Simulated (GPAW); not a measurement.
# Deformation density of K₂WBr₆

K₂WBr₆ (space group Fm3̄m, No. 225), a = 10.558 Å. Plotted is the density by PBE in GPAW (a 450 eV cutoff and 3 × 3 × 3 k-points) minus the superposed densities of free spherical atoms, in a plane that holds the shortest W–Br distance. The geometry is the one relaxed with PBE. Red marks more electrons than in the free atoms, blue fewer; grey discs hide the 0.65 Å about each nucleus in or near the plane.

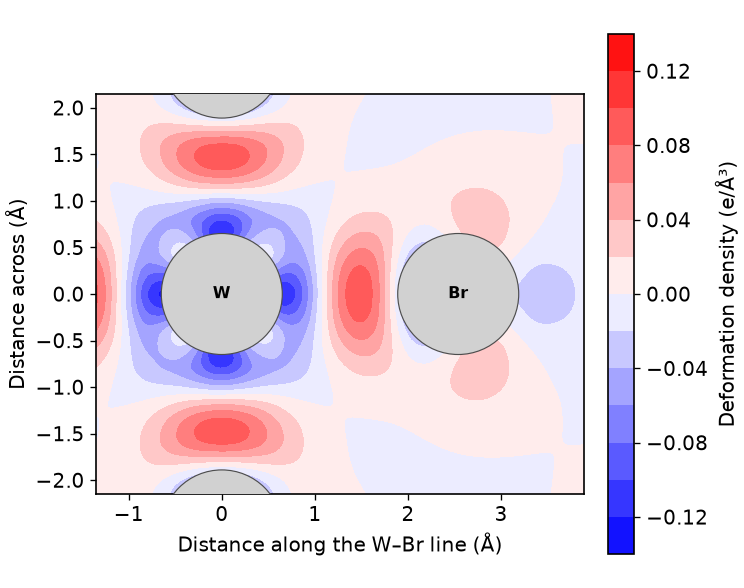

W and Br are 2.54 Å apart, and the deformation density between them is highest about halfway, at 0.107 e/Å³. Counted over the region closer to an atom than to any other, the charges are Br −0.12 e, K +0.23 e and W +0.26 e (positive where electrons were lost). In the whole cell, more than half an ångström from the nuclei, the deformation density runs from −0.146 to 0.107 e/Å³. Whether K₂WBr₆ takes this structure at room conditions isn't tested here.

Unless a measurement is named, the values are calculated.

Cost of the run (GPAW, SCF and density, PBE, K2WBr6, 9 atoms, k-mesh 3×3×3, cutoff 450 eV): 30 s of wall time on 4 MPI ranks of Intel Xeon Platinum 8488C (Sapphire Rapids), shared host.
